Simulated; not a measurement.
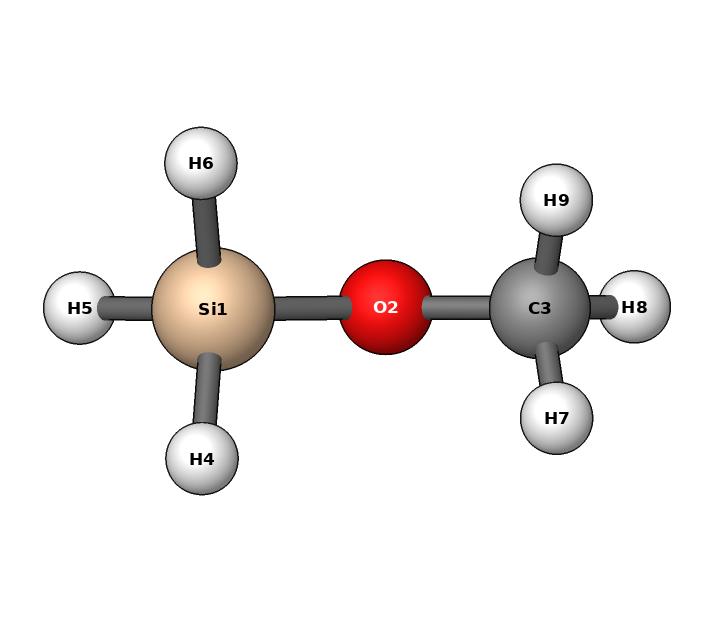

The questions are on Mulliken charges. Computed geometry: PBE0-D4/def2-TZVP optimisation. Method: RKS PBE0-D4/def2-TZVP.

**Which atom carries the highest charge (most positive or least negative)?**

Si1 (0.30 e).

**And the lowest?**

O2 (−0.35 e).

List the Mulliken charges.

```csv
atom,value (e)
Si1,0.30
O2,−0.35
C3,−0.21
H4,−0.04
H5,−0.03
H6,−0.04
H7,0.12
H8,0.13
H9,0.12
```

Mulliken values depend strongly on the basis set and can even reverse the polarity of a bond.

A run of the PBE0-D4/def2-TZVP vibrational analysis behind this (9 atoms in its input) took 47 s (wall time) on 4 threads of Arm Neoverse V1. The host was shared, and the program was a development build.
